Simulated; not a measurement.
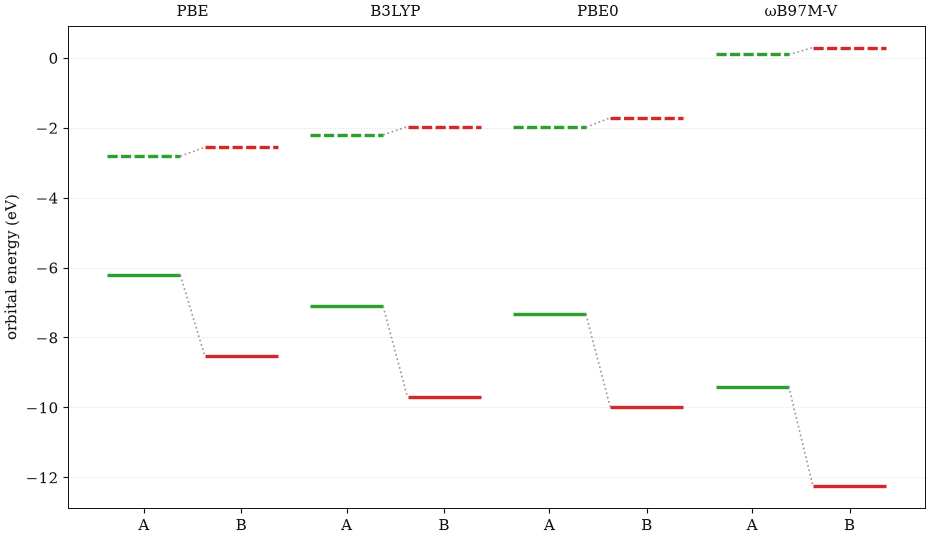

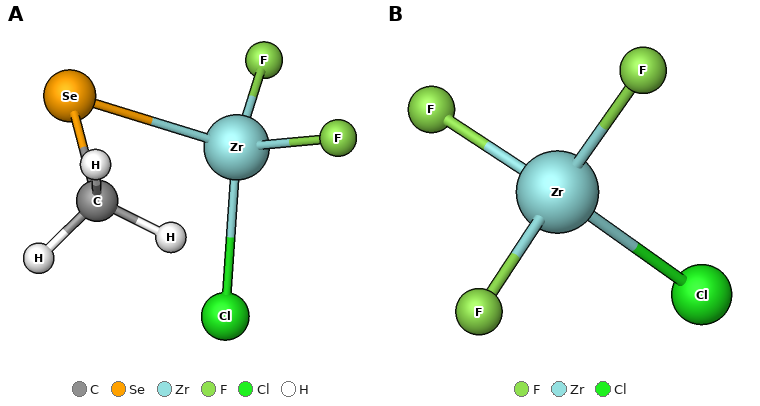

One change: A, CH₃ClF₂SeZr (SMILES C[Se][Zr]([F])([F])[Cl]), becomes B, ZrClF₃ (SMILES [F][Zr]([F])([F])[Cl]). CH₃Se (bound through Se) on Zr is replaced by F. HOMO (solid) and LUMO (dashed) computed in def2-TZVPP at PBE0-D4/def2-TZVP geometries, both minima by their frequencies, gas phase. Empty levels above zero depend strongly on the basis.

> What does the change do to HOMO and LUMO?

PBE: the HOMO falls by 2.30 eV, the LUMO rises by 0.25 eV, and the separation goes from 3.41 to 5.96 eV. B3LYP: the HOMO falls by 2.60 eV, the LUMO rises by 0.24 eV, and the separation goes from 4.91 to 7.75 eV. PBE0: the HOMO falls by 2.66 eV, the LUMO rises by 0.27 eV, and the separation goes from 5.35 to 8.28 eV. ωB97M-V: the HOMO falls by 2.85 eV, the LUMO rises by 0.20 eV, and the separation goes from 9.50 to 12.56 eV.

> Do the functionals agree on the effect?

They agree on the direction for both levels; the HOMO shift lies between −2.85 and −2.30 eV and the LUMO shift between 0.20 and 0.27 eV, while the separations themselves differ by up to 6.6 eV between functionals.

Caveats: core potentials past krypton; one conformer of each flexible molecule.
